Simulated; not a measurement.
Geometry relaxation of BNH$_{5}$

System: BNH$_{5}$, multiplicity 2.
Method: B3LYP/def2-SVP, UKS.

Figures and captions count atoms from 1; the log counts them from 0 in places.

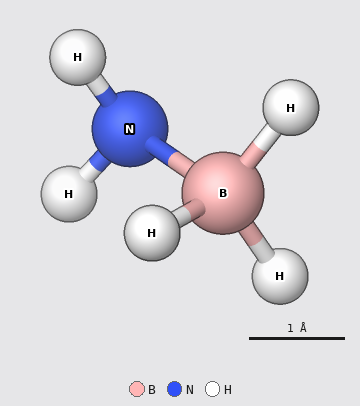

Figure 1. The input geometry (ball-and-stick view, seen at a tilt). Bond lengths as drawn: B–H 1.21 Å, B–N 1.64 Å and H–N 1.01 Å.

### Input file
```yaml
basis:
  gaussian:
    orbitals: def2-SVP
crystal:
  periodic: [false, false, false]
  atoms:
    - {symbol: B, position_ang: [-0.191300, 0.250800, -0.775400]}
    - {symbol: N, position_ang: [0.206500, -0.255100, 0.731700]}
    - {symbol: H, position_ang: [-0.078200, -0.728400, -1.481000]}
    - {symbol: H, position_ang: [-1.332600, 0.649700, -0.687200]}
    - {symbol: H, position_ang: [0.604400, 1.126600, -1.038400]}
    - {symbol: H, position_ang: [0.140800, 0.507000, 1.398700]}
    - {symbol: H, position_ang: [1.156600, -0.611300, 0.755300]}
magnetization:
  spin_polarized: true
  initial_magnetization: 1
hamiltonian:
  xc: {name: B3LYP}
relax: {}
```

Machine: 1 thread of Arm Neoverse V2, 24 GiB of memory available, shared host.

Launched with:
```bash
dft run job.yaml --threads 1 --pin off --max-ram 3480MiB --events-out events.jsonl --progress --plain --runs-dir runs
```

### The program's output
```
The last accepted step is kept in runs//last_step.txt (removed where the run ends without a failure and the disk answers)
Functional definition: B3LYP
  name "B3LYP"
  parameter a0 = 0.2
  parameter ax = 0.72
  parameter ac = 0.81
  exchange = (1 - a0 - ax)*slater_x + ax*b88_x + a0*exact_x
  correlation = (1 - ac)*vwn_rpa_c + ac*lyp_c
599 factors; integrals over basis functions are off by at most 2.9e-4 eV
mean field evaluation 1: about -2241.1302 eV, gradient 2.4e1 eV
mean field evaluation 2: about -2240.3840 eV, gradient 2.9e1 eV
mean field evaluation 4: about -2244.2828 eV, gradient 1.1e0 eV
mean field evaluation 8: about -2244.3105 eV, gradient 3.8e-2 eV
mean field evaluation 16: about -2244.3106 eV, gradient 3.8e-5 eV
mean field -2244.31056013 eV, -82.4768918365 hartree, gradient 3.8e-5 eV, S^2 0.755143; 0 other end points of the search recorded, 0 dependent functions left out
the calculation of the forces begins
reference -2244.31076681 eV, -82.4768994317 hartree; 9, 8 occupied and 44, 45 virtual orbitals, 599 factors
relax step   1: F+E_penalty+E_count = -2244.31056013 eV  Δ(F+E_penalty+E_count) = +0.000e0 eV  max|allowed force component| = 2.828e0 eV/Å  Δτ_max = 0.0000 Å  (27 SCF iters, accepted)
these checks for a lower state are left out or cut short: starts, cluster_reference, orbital_swaps, neighbouring_geometries, increment
599 factors; integrals over basis functions are off by at most 2.7e-4 eV
mean field -2244.76880085 eV, -82.4937318722 hartree, gradient 1.5e-5 eV, S^2 0.755278; 0 other end points of the search recorded, 0 dependent functions left out
[... from here on the field's lines of each further geometry are left out, up to the last ...]
relax step   2: F+E_penalty+E_count = -2244.76880085 eV  Δ(F+E_penalty+E_count) = -4.582e-1 eV  max|allowed force component| = 1.668e0 eV/Å  Δτ_max = 0.1539 Å  (29 SCF iters, accepted)
relax step   3: F+E_penalty+E_count = -2244.93182320 eV  Δ(F+E_penalty+E_count) = -1.630e-1 eV  max|allowed force component| = 8.196e-1 eV/Å  Δτ_max = 0.0793 Å  (31 SCF iters, accepted)
relax step   4: F+E_penalty+E_count = -2244.95983235 eV  Δ(F+E_penalty+E_count) = -2.801e-2 eV  max|allowed force component| = 4.925e-1 eV/Å  Δτ_max = 0.0891 Å  (31 SCF iters, accepted)
relax step   5: F+E_penalty+E_count = -2244.99685756 eV  Δ(F+E_penalty+E_count) = -3.703e-2 eV  max|allowed force component| = 1.788e-1 eV/Å  Δτ_max = 0.0630 Å  (30 SCF iters, accepted)
relax step   6: F+E_penalty+E_count = -2244.98865984 eV  Δ(F+E_penalty+E_count) = +8.198e-3 eV  max|allowed force component| = 2.185e-1 eV/Å  Δτ_max = 0.1537 Å  (30 SCF iters, rejected (line search))
relax step   7: F+E_penalty+E_count = -2245.00365744 eV  Δ(F+E_penalty+E_count) = -6.800e-3 eV  max|allowed force component| = 3.554e-2 eV/Å  Δτ_max = 0.0690 Å  (28 SCF iters, accepted)
relax step   8: F+E_penalty+E_count = -2245.00373021 eV  Δ(F+E_penalty+E_count) = -7.277e-5 eV  max|allowed force component| = 7.816e-3 eV/Å  Δτ_max = 0.0062 Å  (25 SCF iters, accepted)
relax step   9: F+E_penalty+E_count = -2245.00395132 eV  Δ(F+E_penalty+E_count) = -2.211e-4 eV  max|allowed force component| = 2.013e-2 eV/Å  Δτ_max = 0.0237 Å  (30 SCF iters, accepted)
relax step  10: F+E_penalty+E_count = -2245.00405509 eV  Δ(F+E_penalty+E_count) = -1.038e-4 eV  max|allowed force component| = 1.544e-2 eV/Å  Δτ_max = 0.0051 Å  (25 SCF iters, accepted)
relax step  11: F+E_penalty+E_count = -2245.00503444 eV  Δ(F+E_penalty+E_count) = -9.794e-4 eV  max|allowed force component| = 4.953e-2 eV/Å  Δτ_max = 0.0395 Å  (31 SCF iters, accepted)
relax step  12: F+E_penalty+E_count = -2245.00751374 eV  Δ(F+E_penalty+E_count) = -2.479e-3 eV  max|allowed force component| = 1.350e-1 eV/Å  Δτ_max = 0.0596 Å  (30 SCF iters, accepted)
relax step  13: F+E_penalty+E_count = -2245.01123152 eV  Δ(F+E_penalty+E_count) = -3.718e-3 eV  max|allowed force component| = 1.831e-1 eV/Å  Δτ_max = 0.0512 Å  (30 SCF iters, accepted)
relax step  14: F+E_penalty+E_count = -2244.98641264 eV  Δ(F+E_penalty+E_count) = +2.482e-2 eV  max|allowed force component| = 1.122e0 eV/Å  Δτ_max = 0.1950 Å  (30 SCF iters, rejected (line search))
relax step  15: F+E_penalty+E_count = -2245.01944389 eV  Δ(F+E_penalty+E_count) = -8.212e-3 eV  max|allowed force component| = 2.674e-1 eV/Å  Δτ_max = 0.0975 Å  (30 SCF iters, accepted)
relax step  16: F+E_penalty+E_count = -2245.02434660 eV  Δ(F+E_penalty+E_count) = -4.903e-3 eV  max|allowed force component| = 1.230e-1 eV/Å  Δτ_max = 0.0685 Å  (30 SCF iters, accepted)
relax step  17: F+E_penalty+E_count = -2245.02512514 eV  Δ(F+E_penalty+E_count) = -7.785e-4 eV  max|allowed force component| = 2.873e-2 eV/Å  Δτ_max = 0.0220 Å  (30 SCF iters, accepted)
relax step  18: F+E_penalty+E_count = -2245.02518439 eV  Δ(F+E_penalty+E_count) = -5.924e-5 eV  max|allowed force component| = 1.031e-2 eV/Å  Δτ_max = 0.0041 Å  (25 SCF iters, accepted)
the calculation of the forces begins
reference -2245.02541181 eV, -82.5031621512 hartree; 9, 8 occupied and 44, 45 virtual orbitals, 599 factors
relax step  19: F+E_penalty+E_count = -2245.02520234 eV  Δ(F+E_penalty+E_count) = -1.795e-5 eV  max|allowed force component| = 1.602e-3 eV/Å  Δτ_max = 0.0017 Å  (24 SCF iters, accepted)
```

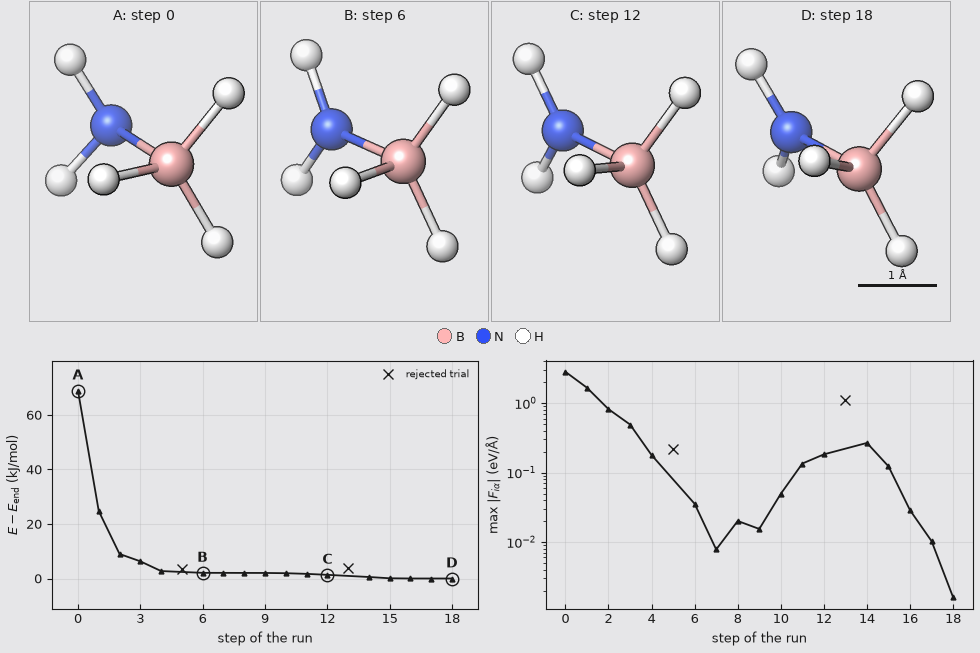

Figure 2. Frames of the relaxation (ball-and-stick view, seen at a tilt) above the curves, on which the letters mark them (the first geometry is step 0 here and step 1 in the log).

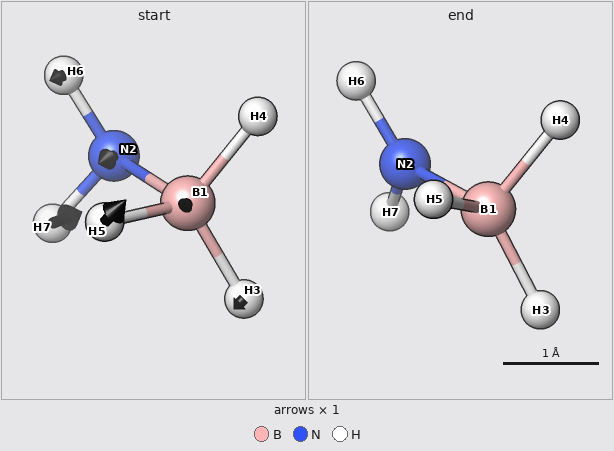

Figure 3. Before (left) and after (right) the relaxation, at one scale (ball-and-stick view, seen at a tilt). The black arrows give the displacements, at true length. The largest move after the best rigid fit is that of H7, 0.49 Å. By element the largest moves are H 0.49 Å, N 0.27 Å, B 0.14 Å. Among the contacts that change: B1–N2 1.639 → 1.454 Å, B1–H4 1.212 → 1.268 Å. Among the angles that change: H4–B1–H5 113.3° → 86.3°, B1–N2–H7 110.9° → 123.8°, B1–N2–H6 110.9° → 123.0°. The energy falls by 69.0 kJ/mol in 18 geometry steps. Largest force component: 2.8 eV/Å at the start, 0.0016 eV/Å at the end. The line search rejected the trial steps at points 5, 13 (counted from 0) and went back. (Atoms are counted from 1 in the order of the input.)

```
599 factors; integrals over basis functions are off by at most 3.3e-4 eV
mean field -2245.02520234 eV, -82.5031544533 hartree, gradient 1.4e-5 eV, S^2 0.757139; 1 other end points of the search recorded, 0 dependent functions left out
the calculation of the forces begins
reference -2245.02541181 eV, -82.5031621512 hartree; 9, 8 occupied and 44, 45 virtual orbitals, 599 factors
Total energy: -2245.02541181 eV, -82.5031621512 hartree
Atom 0 at    -0.092767     0.161617    -0.720961 Å, force    -0.000017     0.000240     0.000606 eV/Å
Atom 1 at     0.382693    -0.083200     0.631307 Å, force     0.000677    -0.000607     0.001602 eV/Å
Atom 2 at     0.093307    -0.734558    -1.512747 Å, force     0.000010    -0.000080     0.000094 eV/Å
Atom 3 at    -1.271649     0.628339    -0.691505 Å, force     0.000055     0.000024    -0.000287 eV/Å
Atom 4 at     0.265908     1.314978    -1.107828 Å, force    -0.000180     0.000240    -0.000127 eV/Å
Atom 5 at     0.284225     0.592769     1.384199 Å, force    -0.000143    -0.000181    -0.001278 eV/Å
Atom 6 at     0.844483    -0.940644     0.921237 Å, force    -0.000403     0.000363    -0.000612 eV/Å
Dipole moment:     0.174122    -0.030195     0.593248 e Å
```

### Trajectory as extended XYZ (Å, eV, eV/Å), 19 frames, from step=1 to step=19
```
7
Properties=species:S:1:pos:R:3:forces:R:3 step=1 energy=-2244.31056
B    -0.1913    0.2508   -0.7754   -1.3250  -2.4808   2.2075
N     0.2065   -0.2551    0.7317    0.6665   2.2303  -2.8283
H    -0.0782   -0.7284   -1.4810    0.3027   0.0703  -0.4526
H    -1.3326    0.6497   -0.6872   -0.0909   0.5034  -0.2045
H     0.6044    1.1266   -1.0384    0.7022   0.5796   0.1065
H     0.1408    0.5070    1.3987   -0.4535  -0.0918   0.7930
H     1.1566   -0.6113    0.7553    0.1980  -0.8109   0.3784
7
Properties=species:S:1:pos:R:3:forces:R:3 step=2 energy=-2244.76880
B    -0.2588    0.1899   -0.7765   -0.0534  -1.0098   1.6684
N     0.2970   -0.1425    0.6787    0.1978   0.6479  -0.8153
H    -0.0738   -0.7289   -1.5669    0.0923   0.1514   0.1580
H    -1.3735    0.6993   -0.7443    0.2261   0.0049   0.0735
H     0.5850    1.0774   -0.9834    0.3855   0.4815  -0.2261
H     0.1376    0.5028    1.4821   -0.0436  -0.5570  -0.6700
H     1.1928   -0.6587    0.8140   -0.8047   0.2810  -0.1884
7
Properties=species:S:1:pos:R:3:forces:R:3 step=3 energy=-2244.93182
B    -0.2486    0.1753   -0.7352   -0.1464  -0.4230   0.5033
N     0.3081   -0.0960    0.6154    0.4516  -0.0598   0.8196
H    -0.0434   -0.7405   -1.5160    0.0475   0.1253  -0.0622
H    -1.3514    0.6971   -0.6881    0.0868   0.0822  -0.0867
H     0.5936    1.0929   -0.9967    0.1131   0.3273  -0.3895
H     0.0966    0.4855    1.4461    0.0269  -0.3598  -0.5845
H     1.1513   -0.6750    0.7782   -0.5794   0.3078  -0.2000
7
Properties=species:S:1:pos:R:3:forces:R:3 step=4 energy=-2244.95983
B    -0.2540    0.1515   -0.7025    0.1148   0.1342  -0.0504
N     0.3130   -0.1019    0.6333    0.0761   0.0382   0.0550
H    -0.0001   -0.7539   -1.5220   -0.1904   0.4539   0.3175
H    -1.3555    0.7358   -0.6641    0.4925  -0.2964  -0.1144
H     0.5827    1.1295   -1.0771   -0.3099  -0.2625  -0.0345
H     0.0850    0.4671    1.4505   -0.0279  -0.1039  -0.1269
H     1.1352   -0.6888    0.7856   -0.1552   0.0366  -0.0463
7
Properties=species:S:1:pos:R:3:forces:R:3 step=5 energy=-2244.99686
B    -0.2365    0.1599   -0.6895    0.1624   0.1788  -0.0545
N     0.3313   -0.0855    0.6338    0.0246  -0.0631   0.1500
H    -0.0067   -0.7198   -1.5013    0.0163  -0.0341  -0.0207
H    -1.3181    0.7217   -0.6710   -0.0350   0.0224   0.0118
H     0.5464    1.1260   -1.1285   -0.1261  -0.0955  -0.0335
H     0.0704    0.4457    1.4621   -0.0206  -0.0049  -0.0269
H     1.1194   -0.7087    0.7980   -0.0216  -0.0036  -0.0261
7
Properties=species:S:1:pos:R:3:forces:R:3 step=6 energy=-2244.98866 accepted=F
B    -0.1794    0.2123   -0.6906   -0.2185  -0.2173   0.0236
N     0.3649   -0.0607    0.6437    0.0329  -0.0096   0.0647
H     0.0181   -0.7252   -1.4668    0.0646   0.1476   0.0432
H    -1.2999    0.7237   -0.6324    0.1583   0.0429  -0.0165
H     0.4894    1.1554   -1.2682   -0.0145  -0.0724   0.1033
H     0.0289    0.3982    1.4932    0.1012  -0.0689  -0.1792
H     1.0842   -0.7644    0.8249   -0.1240   0.1778  -0.0392
7
Properties=species:S:1:pos:R:3:forces:R:3 step=7 energy=-2245.00366
B    -0.2155    0.1775   -0.6872    0.0017  -0.0063   0.0116
N     0.3394   -0.0816    0.6397    0.0270   0.0036   0.0355
H     0.0129   -0.7168   -1.4897   -0.0033  -0.0014  -0.0051
H    -1.3054    0.7321   -0.6551   -0.0046   0.0002  -0.0045
H     0.5117    1.1292   -1.1881    0.0028   0.0072  -0.0071
H     0.0567    0.4275    1.4744   -0.0086  -0.0050  -0.0170
H     1.1064   -0.7287    0.8097   -0.0150   0.0017  -0.0134
7
Properties=species:S:1:pos:R:3:forces:R:3 step=8 energy=-2245.00373
B    -0.2137    0.1786   -0.6863    0.0021  -0.0013   0.0037
N     0.3434   -0.0782    0.6402   -0.0078  -0.0064  -0.0009
H     0.0134   -0.7169   -1.4887    0.0010   0.0033   0.0038
H    -1.3047    0.7320   -0.6543    0.0045  -0.0007   0.0013
H     0.5095    1.1307   -1.1936   -0.0014   0.0000  -0.0015
H     0.0542    0.4249    1.4757   -0.0017   0.0056  -0.0017
H     1.1041   -0.7318    0.8108    0.0033  -0.0004  -0.0048
7
Properties=species:S:1:pos:R:3:forces:R:3 step=9 energy=-2245.00395
B    -0.2090    0.1735   -0.6893    0.0201  -0.0073  -0.0013
N     0.3449   -0.0798    0.6393   -0.0066  -0.0056   0.0076
H     0.0180   -0.7208   -1.4906   -0.0014   0.0062   0.0060
H    -1.3016    0.7275   -0.6574   -0.0008   0.0018   0.0007
H     0.4948    1.1468   -1.1843   -0.0096  -0.0004   0.0029
H     0.0674    0.4400    1.4689    0.0056   0.0014  -0.0117
H     1.0916   -0.7477    0.8171   -0.0073   0.0039  -0.0042
7
Properties=species:S:1:pos:R:3:forces:R:3 step=10 energy=-2245.00405
B    -0.2077    0.1729   -0.6894    0.0144  -0.0154  -0.0084
N     0.3441   -0.0810    0.6395    0.0002   0.0004  -0.0018
H     0.0198   -0.7206   -1.4907   -0.0028   0.0022   0.0038
H    -1.3010    0.7262   -0.6576   -0.0036   0.0060  -0.0008
H     0.4917    1.1493   -1.1833   -0.0075   0.0056   0.0050
H     0.0707    0.4434    1.4671    0.0001   0.0057   0.0019
H     1.0886   -0.7508    0.8180   -0.0007  -0.0045   0.0004
7
Properties=species:S:1:pos:R:3:forces:R:3 step=11 energy=-2245.00503
B    -0.1977    0.1661   -0.6916    0.0178  -0.0450  -0.0495
N     0.3416   -0.0878    0.6398    0.0230   0.0439  -0.0091
H     0.0323   -0.7233   -1.4923   -0.0155  -0.0123  -0.0055
H    -1.2945    0.7181   -0.6613   -0.0265   0.0208  -0.0085
H     0.4636    1.1730   -1.1710   -0.0074   0.0266   0.0180
H     0.0961    0.4704    1.4535   -0.0011  -0.0036   0.0266
H     1.0648   -0.7771    0.8267    0.0098  -0.0303   0.0280
7
Properties=species:S:1:pos:R:3:forces:R:3 step=12 energy=-2245.00751
B    -0.1810    0.1568   -0.6958    0.0716  -0.0349  -0.0914
N     0.3408   -0.0958    0.6399    0.0446   0.1350   0.0752
H     0.0500   -0.7279   -1.4952   -0.0346  -0.0314  -0.0223
H    -1.2850    0.7049   -0.6671   -0.0600   0.0361  -0.0225
H     0.4202    1.2100   -1.1537   -0.0343   0.0072   0.0481
H     0.1341    0.5096    1.4337    0.0385  -0.1083  -0.0448
H     1.0271   -0.8184    0.8421   -0.0258  -0.0037   0.0578
7
Properties=species:S:1:pos:R:3:forces:R:3 step=13 energy=-2245.01123
B    -0.1633    0.1514   -0.7005    0.1113  -0.0056  -0.0943
N     0.3458   -0.0984    0.6394    0.0452   0.1705   0.1113
H     0.0613   -0.7333   -1.4985   -0.0378  -0.0262  -0.0251
H    -1.2765    0.6943   -0.6730   -0.0715   0.0319  -0.0251
H     0.3815    1.2410   -1.1411   -0.0507  -0.0340   0.0621
H     0.1636    0.5365    1.4183    0.0695  -0.1831  -0.0920
H     0.9937   -0.8521    0.8591   -0.0659   0.0466   0.0629
7
Properties=species:S:1:pos:R:3:forces:R:3 step=14 energy=-2244.98641 accepted=F
B    -0.0885    0.1409   -0.7220    0.0705   0.4376   0.1539
N     0.3805   -0.0932    0.6350    0.4020  -0.5857   0.3212
H     0.0956   -0.7497   -1.5144    0.0071   0.0021  -0.0802
H    -1.2502    0.6487   -0.6986   -0.0601  -0.0690  -0.0249
H     0.2354    1.3450   -1.0937    0.0023  -0.4211   0.0553
H     0.2736    0.6211    1.3651    0.1353  -0.4862  -0.2030
H     0.8598   -0.9736    0.9323   -0.5571   1.1223  -0.2222
7
Properties=species:S:1:pos:R:3:forces:R:3 step=15 energy=-2245.01944
B    -0.1234    0.1496   -0.7226    0.0626   0.0523   0.2416
N     0.3680   -0.0894    0.6327   -0.0320  -0.0432  -0.2674
H     0.0713   -0.7410   -1.5148    0.0062  -0.0337  -0.0456
H    -1.2681    0.6604   -0.6710   -0.0360  -0.0028  -0.0616
H     0.3221    1.2840   -1.1027   -0.0242   0.0097  -0.0488
H     0.2172    0.5765    1.3834    0.0427   0.0050   0.1144
H     0.9191   -0.9009    0.8987   -0.0193   0.0128   0.0674
7
Properties=species:S:1:pos:R:3:forces:R:3 step=16 energy=-2245.02435
B    -0.0980    0.1598   -0.7174   -0.0376   0.0241  -0.0936
N     0.3793   -0.0808    0.6304    0.0735  -0.0912   0.1230
H     0.0892   -0.7348   -1.5085    0.0108  -0.0306  -0.0195
H    -1.2688    0.6348   -0.6872   -0.0300   0.0230  -0.0110
H     0.2778    1.3056   -1.1113   -0.0066   0.0387  -0.0134
H     0.2670    0.5878    1.3884    0.0146  -0.0190  -0.0100
H     0.8596   -0.9332    0.9091   -0.0246   0.0550   0.0246
7
Properties=species:S:1:pos:R:3:forces:R:3 step=17 energy=-2245.02513
B    -0.0924    0.1615   -0.7208    0.0124  -0.0207   0.0093
N     0.3823   -0.0849    0.6322   -0.0031   0.0109  -0.0287
H     0.0920   -0.7339   -1.5145    0.0037   0.0042   0.0091
H    -1.2705    0.6291   -0.6930   -0.0089   0.0020   0.0063
H     0.2641    1.3157   -1.1083    0.0051  -0.0050   0.0081
H     0.2848    0.5925    1.3836   -0.0033   0.0097   0.0105
H     0.8458   -0.9407    0.9245   -0.0060  -0.0011  -0.0146
7
Properties=species:S:1:pos:R:3:forces:R:3 step=18 energy=-2245.02518
B    -0.0942    0.1610   -0.7205    0.0103   0.0071  -0.0015
N     0.3832   -0.0828    0.6312   -0.0074  -0.0032   0.0002
H     0.0940   -0.7343   -1.5125   -0.0054  -0.0042  -0.0005
H    -1.2719    0.6296   -0.6913    0.0000  -0.0018   0.0000
H     0.2666    1.3138   -1.1082   -0.0018   0.0025  -0.0007
H     0.2832    0.5923    1.3846    0.0002   0.0001   0.0002
H     0.8453   -0.9402    0.9204    0.0040  -0.0006   0.0023
7
Properties=species:S:1:pos:R:3:forces:R:3 step=19 energy=-2245.02520
B    -0.0928    0.1616   -0.7210    0.0000   0.0002   0.0006
N     0.3827   -0.0832    0.6313    0.0007  -0.0006   0.0016
H     0.0933   -0.7346   -1.5127    0.0000  -0.0001   0.0001
H    -1.2716    0.6283   -0.6915    0.0001   0.0000  -0.0003
H     0.2659    1.3150   -1.1078   -0.0002   0.0002  -0.0001
H     0.2842    0.5928    1.3842   -0.0001  -0.0002  -0.0013
H     0.8445   -0.9406    0.9212   -0.0004   0.0004  -0.0006
```

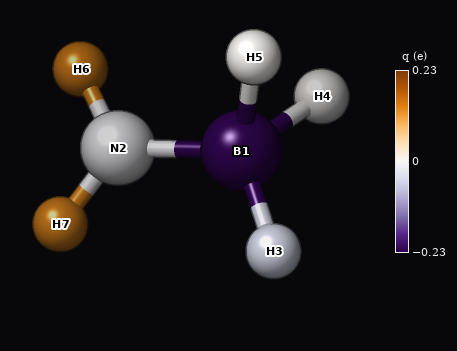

Figure 4. Mulliken charges, as the colour of each atom (ball-and-stick view, seen at a tilt; atoms are numbered from 1 in the order of the input). By element: B −0.22, N −0.01 and H −0.04 to +0.13 e.

### Summary

```json
{"quantity": "outcome", "value": "converged"}
{"quantity": "total energy", "value": "−82.503162 hartree"}
{"quantity": "basis functions", "value": "53"}
{"quantity": "largest force", "value": "0.002 eV/Å"}
{"quantity": "⟨S²⟩", "value": "0.757"}
{"quantity": "SCF solution under orbital rotations", "value": "stable"}
{"quantity": "dipole moment", "value": "2.97 D"}
{"quantity": "wall time", "value": "27 s"}
{"quantity": "peak memory", "value": "0.12 GiB"}
```
